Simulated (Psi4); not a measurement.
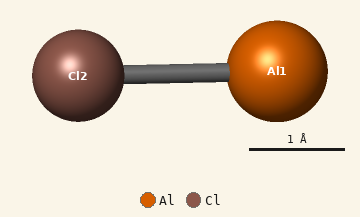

*The structure as given in the input (ball-and-stick view, seen at a tilt; atoms are numbered from 1 in the order of the input). Sticks mark near contacts.*

Bond lengths as drawn: Al–Cl 2.13 Å.

AlCl: single-point calculation

The run: single-point calculation of AlCl (aluminium monochloride). Method and program: MP2/def2-TZVP, RHF (Psi4 1.11).

The input (job.py):
```python
import psi4

psi4.set_memory(1600000000)
psi4.set_num_threads(1)
psi4.set_output_file('output.dat', False)

m = psi4.geometry("""
Al     0.000000     0.000000     0.000000
Cl     0.000000     0.000000     2.130113
symmetry c1
""")

psi4.set_options({
    'basis': 'def2-TZVP',
    'reference': 'rhf',
    'scf_type': 'df',
    'num_frozen_docc': 10,
    'guess': 'sadno',
})

E = psi4.energy("mp2")
print(f'mp2 energy: {E:.10f} Eh')
```

Run on 1 thread of Intel Xeon @ 2.50GHz (Skylake/Cascade Lake), 16 GiB of memory available, shared host.

Launch command:
```bash
python job.py
```

The program's output:
```
Psi4 1.11 release

   => Loading Basis Set <=

    Name: DEF2-TZVP
    Role: ORBITAL
    Keyword: BASIS

         ---------------------------------------------------------
                                   SCF
                              RHF Reference
                        1 Threads,   1525 MiB Core
         ---------------------------------------------------------

  ==> Geometry <==

    Molecular point group: c1
    Full point group: C_inf_v

    Geometry (in Angstrom), charge = 0, multiplicity = 1:

       Center              X                  Y                   Z               Mass
    ------------   -----------------  -----------------  -----------------  -----------------
         AL           0.000000000000     0.000000000000    -1.202375097812    26.981538530000
         CL           0.000000000000     0.000000000000     0.927737902188    34.968852682000

  Running in c1 symmetry.

  Rotational constants: A = ************  B =      0.24394  C =      0.24394 [cm^-1]
  Rotational constants: A = ************  B =   7313.20712  C =   7313.20712 [MHz]
  Nuclear repulsion =   54.902328448335837

  Charge       = 0
  Multiplicity = 1
  Electrons    = 30
  Nalpha       = 15
  Nbeta        = 15

  ==> Algorithm <==

  SCF Algorithm Type is DF.
  DIIS enabled.
  MOM disabled.
  Fractional occupation disabled.
  Guess Type is SADNO.
  Energy threshold   = 1.00e-08
  Density threshold  = 1.00e-08
  Integral threshold = 1.00e-12

  ==> Primary Basis <==

  Basis Set: DEF2-TZVP
    Blend: DEF2-TZVP
    Number of shells: 26
    Number of basis functions: 74
    Number of Cartesian functions: 84
    Spherical Harmonics?: true
    Max angular momentum: 3

   => Loading Basis Set <=

    Name: (DEF2-TZVP AUX)
    Role: JKFIT
    Keyword: DF_BASIS_SCF

  ==> Integral Setup <==

  DFHelper Memory: AOs need 0.012 GiB; user supplied 1.118 GiB.
  SCF_SUBTYPE=INCORE selected. In-core MEM_DF algorithm will be used.
  Using in-core AOs.

  ==> MemDFJK: Density-Fitted J/K Matrices <==

    J tasked:                   Yes
    K tasked:                   Yes
    wK tasked:                   No
    Memory [MiB]:              1144
    Algorithm:                 Core
    Schwarz Cutoff:           1E-12
    Mask sparsity (%):       1.3879
    Fitting Condition:        1E-10

   => Auxiliary Basis Set <=

  Basis Set: (DEF2-TZVP AUX)
    Blend: DEF2-UNIVERSAL-JKFIT
    Number of shells: 76
    Number of basis functions: 256
    Number of Cartesian functions: 310
    Spherical Harmonics?: true
    Max angular momentum: 4

  Minimum eigenvalue in the overlap matrix is 1.1173391036E-02.
  Reciprocal condition number of the overlap matrix is 3.0422544935E-03.
    Using symmetric orthogonalization.

  ==> Pre-Iterations <==

   -------------------------------------------------------
    Irrep   Nso     Nmo     Nalpha   Nbeta   Ndocc  Nsocc
   -------------------------------------------------------
     A         74      74      15      15      15       0
   -------------------------------------------------------
    Total      74      74      15      15      15       0
   -------------------------------------------------------

  ==> Iterations <==

                           Total Energy        Delta E     RMS |[F,P]|

   @DF-RHF iter   1:  -701.27709051223826   -7.01277e+02   1.24352e-02 DIIS/ADIIS
   @DF-RHF iter   2:  -701.48259711930405   -2.05507e-01   2.82522e-03 DIIS/ADIIS
   @DF-RHF iter   3:  -701.49711280212227   -1.45157e-02   4.95554e-04 DIIS/ADIIS
   @DF-RHF iter   4:  -701.49822748931035   -1.11469e-03   1.18240e-04 DIIS/ADIIS
   @DF-RHF iter   5:  -701.49836535655618   -1.37867e-04   2.21239e-05 DIIS
   @DF-RHF iter   6:  -701.49836963279370   -4.27624e-06   7.72784e-06 DIIS
   @DF-RHF iter   7:  -701.49837000254854   -3.69755e-07   1.80990e-06 DIIS
   @DF-RHF iter   8:  -701.49837002279128   -2.02427e-08   4.63130e-07 DIIS
   @DF-RHF iter   9:  -701.49837002429331   -1.50203e-09   1.26709e-07 DIIS
   @DF-RHF iter  10:  -701.49837002448521   -1.91903e-10   2.82029e-08 DIIS
   @DF-RHF iter  11:  -701.49837002449408   -8.86757e-12   5.60639e-09 DIIS
  Energy and wave function converged.

  ==> Post-Iterations <==

    Orbital Energies [Eh]
    ---------------------

    Doubly Occupied:

       1A   -104.808361     2A    -58.514381     3A    -10.538439
       4A     -8.004673     5A     -8.004134     6A     -8.004134
       7A     -4.925381     8A     -3.234380     9A     -3.233889
      10A     -3.233889    11A     -1.068692    12A     -0.546478
      13A     -0.461092    14A     -0.461092    15A     -0.329578

    Virtual:

      16A      0.036850    17A      0.036850    18A      0.116853
      19A      0.229477    20A      0.261594    21A      0.261594
      22A      0.299813    23A      0.299874    24A      0.299874
      25A      0.328356    26A      0.328356    27A      0.375485
      28A      0.527750    29A      0.527750    30A      0.567068
      31A      0.635336    32A      0.635336    33A      0.727273
      34A      0.727273    35A      0.741733    36A      0.891495
      37A      0.891495    38A      0.909963    39A      0.909963
      40A      0.957620    41A      0.957620    42A      0.963306
      43A      0.963306    44A      1.016718    45A      1.179502
      46A      1.192040    47A      1.192040    48A      1.333265
      49A      2.116369    50A      2.116369    51A      2.134510
      52A      2.134510    53A      2.238246    54A      2.238343
      55A      2.238343    56A      2.309770    57A      2.422949
      58A      2.422949    59A      2.467157    60A      2.467157
      61A      2.580840    62A      2.580840    63A      2.635727
      64A      2.698303    65A      2.698303    66A      3.063117
      67A      7.292902    68A      9.844701    69A      9.844701
      70A     10.021460    71A     11.511751    72A     11.511751
      73A     11.759785    74A     25.525912

    Final Occupation by Irrep:
              A
    DOCC [    15 ]
    NA   [    15 ]
    NB   [    15 ]

  @DF-RHF Final Energy:  -701.49837002449408

   => Energetics <=

    Nuclear Repulsion Energy =             54.9023284483358367
    One-Electron Energy =               -1082.0642157273080102
    Two-Electron Energy =                 325.6635172544782222
    Total Energy =                       -701.4983700244940792

Computation Completed

Properties will be evaluated at   0.000000,   0.000000,   0.000000 [a0]

Properties computed using the SCF density matrix

 Multipole Moments:

 ------------------------------------------------------------------------------------
     Multipole            Electronic (a.u.)      Nuclear  (a.u.)        Total (a.u.)
 ------------------------------------------------------------------------------------

 L = 1.  Multiply by 2.5417464519 to convert [e a0] to [Debye]
 Dipole X            :         -0.0000000            0.0000000           -0.0000000
 Dipole Y            :          0.0000000            0.0000000            0.0000000
 Dipole Z            :         -0.8277064            0.2658241           -0.5618822
 Magnitude           :                                                    0.5618822

 ------------------------------------------------------------------------------------

	total time  =          0 seconds =       0.00 minutes

  //>>>>>>>>>>>>>>>>>>>>>>>>>>>>>>>>>>>//
  //               DFMP2               //
  //<<<<<<<<<<<<<<<<<<<<<<<<<<<<<<<<<<<//

   => Loading Basis Set <=

    Name: (DEF2-TZVP AUX)
    Role: RIFIT
    Keyword: DF_BASIS_MP2

	 --------------------------------------------------------
	                          DF-MP2
	      2nd-Order Density-Fitted Moller-Plesset Theory
	              RMP2 Wavefunction,   1 Threads

	 --------------------------------------------------------

   => Auxiliary Basis Set <=

  Basis Set: (DEF2-TZVP AUX)
    Blend: DEF2-TZVP-RI
    Number of shells: 58
    Number of basis functions: 226
    Number of Cartesian functions: 292
    Spherical Harmonics?: true
    Max angular momentum: 4

	 --------------------------------------------------------
	                 NBF =    74, NAUX =   226
	 --------------------------------------------------------
	   CLASS    FOCC     OCC    AOCC    AVIR     VIR    FVIR
	   PAIRS      10      15       5      59      59       0
	 --------------------------------------------------------

	-----------------------------------------------------------
	 ==================> DF-MP2 Energies <====================
	-----------------------------------------------------------
	 Reference Energy          =    -701.4983700244940792 [Eh]
	 Singles Energy            =      -0.0000000000000000 [Eh]
	 Same-Spin Energy          =      -0.0556055313352392 [Eh]
	 Opposite-Spin Energy      =      -0.1819617829732887 [Eh]
	 Correlation Energy        =      -0.2375673143085279 [Eh]
	 Total Energy              =    -701.7359373388026142 [Eh]
	-----------------------------------------------------------
	 ================> DF-SCS-MP2 Energies <==================
	-----------------------------------------------------------
	 SCS Same-Spin Scale       =       0.3333333333333333 [-]
	 SCS Opposite-Spin Scale   =       1.2000000000000000 [-]
	 SCS Same-Spin Energy      =      -0.0185351771117464 [Eh]
	 SCS Opposite-Spin Energy  =      -0.2183541395679464 [Eh]
	 SCS Correlation Energy    =      -0.2368893166796928 [Eh]
	 SCS Total Energy          =    -701.7352593411737871 [Eh]
	-----------------------------------------------------------

	total time  =          0 seconds =       0.00 minutes
```

Standard output:
```
mp2 energy: -701.7359373388 Eh
```

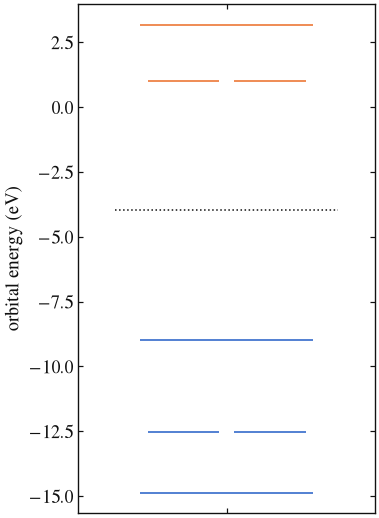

*Orbital energies near the frontier (SCF reference); the dotted line parts filled from empty levels, and levels within 0.02 eV of each other stand side by side.*

Highest filled −8.97 eV, lowest empty 1.00 eV, 9.97 eV apart.

Key numbers:

```json
{"quantity": "outcome", "value": "converged"}
{"quantity": "total energy", "value": "−701.735937 hartree"}
{"quantity": "SCF energy", "value": "−701.498370 hartree"}
{"quantity": "MP2 energy", "value": "−701.735937 hartree"}
{"quantity": "correlation energy", "value": "−0.237567 hartree"}
{"quantity": "basis functions", "value": "74"}
{"quantity": "HOMO of the SCF reference", "value": "−8.97 eV"}
{"quantity": "LUMO of the SCF reference", "value": "1.00 eV"}
{"quantity": "wall time", "value": "2.2 s"}
{"quantity": "peak memory", "value": "0.2 GiB"}
```
